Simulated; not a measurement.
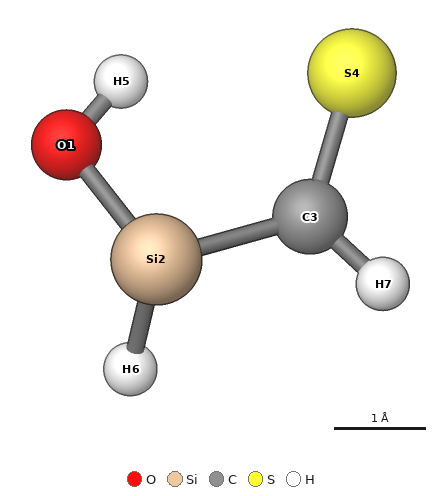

Fig. 1: The structure (ball-and-stick view, seen on its broad side; atoms are numbered from 1 in the order of the input). Bond lengths as drawn: C–H 1.10 Å, C–S 1.68 Å, C–Si 1.81 Å, H–O 0.97 Å, H–Si 1.52 Å and O–Si 1.69 Å.

**What a change does: single-point calculation on CH$_{3}$OSSi**

System: CH$_{3}$OSSi, charge −1.
Method of run 1: RKS r2SCAN-D4/def2-TZVPPD.

The geometry comes from this level: PBE0-D4/def2-TZVPD. Text and figures count atoms from 1; the logs count them from 0 in places.

### Input, run 1
```yaml
crystal:
  periodic: [false, false, false]
  atoms:
    - {symbol: O, position_ang: [-1.046870, 1.059165, -0.972697]}
    - {symbol: Si, position_ang: [-0.094936, 0.967995, 0.419942]}
    - {symbol: C, position_ang: [0.745030, -0.637573, 0.336151]}
    - {symbol: S, position_ang: [0.944078, -1.504277, -1.088609]}
    - {symbol: H, position_ang: [-0.819204, 0.278993, -1.508682]}
    - {symbol: H, position_ang: [-1.035519, 0.815162, 1.602293]}
    - {symbol: H, position_ang: [1.307412, -0.979465, 1.211622]}
basis:
  gaussian: {orbitals: "def2-TZVPPD.json"}
total_charge: -1
hamiltonian: {xc: r2scan, dispersion: d4}
```

Command:
```bash
dft run in.yaml --threads 2 --pin off --events-out ev --progress --plain --max-ram 4352MiB
```

Hardware: 2 threads of Intel Xeon @ 2.50GHz, 11 GiB of memory available, shared host.

### Output (run 1)
```
Functional definition: r2SCAN
  parameter k0 = 0.174
  parameter k1 = 0.065
  parameter a1 = 4.9479
  exchange = r2scan_x(k0 = k0, k1 = k1, a1 = a1)
  correlation = r2scan_c
1158 factors; their error is unknown
mean field evaluation 1: about -21841.9472 eV, gradient 4.3e1 eV
mean field evaluation 2: about -21827.5930 eV, gradient 8.1e1 eV
mean field evaluation 4: about -21845.6092 eV, gradient 1.2e1 eV
mean field evaluation 8: about -21846.1178 eV, gradient 1.4e-1 eV
mean field evaluation 16: about -21846.0863 eV, gradient 2.7e-4 eV
mean field -21846.08625208 eV, -802.8288619550 hartree, gradient 7.2e-5 eV, S^2 0.000000; 0 other end points of the search recorded, 0 dependent functions left out
reference -21846.08627270 eV, -802.8288627125 hartree; 24, 24 occupied and 203, 203 virtual orbitals, 1158 factors
Total energy: -21846.13301139 eV, -802.8305803278 hartree
```

The input of run 2 differs as follows (lines with − go, lines with + come):
```diff
-    - {symbol: O, position_ang: [-1.046870, 1.059165, -0.972697]}
-    - {symbol: Si, position_ang: [-0.094936, 0.967995, 0.419942]}
-    - {symbol: C, position_ang: [0.745030, -0.637573, 0.336151]}
-    - {symbol: S, position_ang: [0.944078, -1.504277, -1.088609]}
-    - {symbol: H, position_ang: [-0.819204, 0.278993, -1.508682]}
-    - {symbol: H, position_ang: [-1.035519, 0.815162, 1.602293]}
-    - {symbol: H, position_ang: [1.307412, -0.979465, 1.211622]}
+    - {symbol: O, position_ang: [-1.033507, 1.070034, -0.975432]}
+    - {symbol: Si, position_ang: [-0.083775, 0.969945, 0.418048]}
+    - {symbol: C, position_ang: [0.737493, -0.645441, 0.337514]}
+    - {symbol: S, position_ang: [0.927610, -1.517436, -1.085134]}
+    - {symbol: H, position_ang: [-0.815625, 0.285900, -1.509672]}
+    - {symbol: H, position_ang: [-1.026804, 0.828536, 1.599915]}
+    - {symbol: H, position_ang: [1.294608, -0.991537, 1.214759]}
```

How does run 2 compare with run 1?

The energy is the same within 0.01 kcal/mol.

### Output (run 2)
```
Functional definition: r2SCAN
  parameter k0 = 0.174
  parameter k1 = 0.065
  parameter a1 = 4.9479
  exchange = r2scan_x(k0 = k0, k1 = k1, a1 = a1)
  correlation = r2scan_c
1158 factors; their error is unknown
mean field evaluation 1: about -21841.9477 eV, gradient 4.3e1 eV
mean field evaluation 2: about -21827.5981 eV, gradient 8.1e1 eV
mean field evaluation 4: about -21845.6100 eV, gradient 1.2e1 eV
mean field evaluation 8: about -21846.1177 eV, gradient 1.4e-1 eV
mean field evaluation 16: about -21846.0862 eV, gradient 2.7e-4 eV
mean field -21846.08616560 eV, -802.8288587769 hartree, gradient 7.3e-5 eV, S^2 0.000000; 0 other end points of the search recorded, 0 dependent functions left out
reference -21846.08618622 eV, -802.8288595345 hartree; 24, 24 occupied and 203, 203 virtual orbitals, 1158 factors
Total energy: -21846.13292554 eV, -802.8305771729 hartree
```

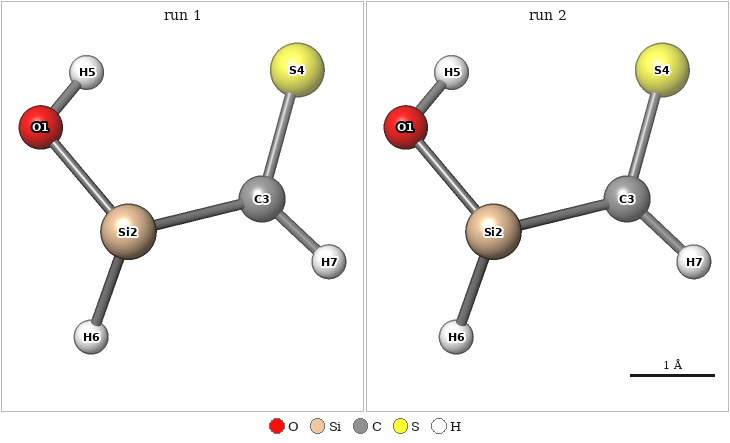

Fig. 2: The two input geometries at one scale (ball-and-stick view, seen at a tilt). The atoms keep their places after the best rigid fit (all moves are under 0.005 Å).

### The two runs side by side

```csv
quantity,run 1,run 2
outcome,converged,converged
total energy (hartree),−802.830580,−802.830577
basis functions,227,227
wall time (shared host),11 s,9 s
```
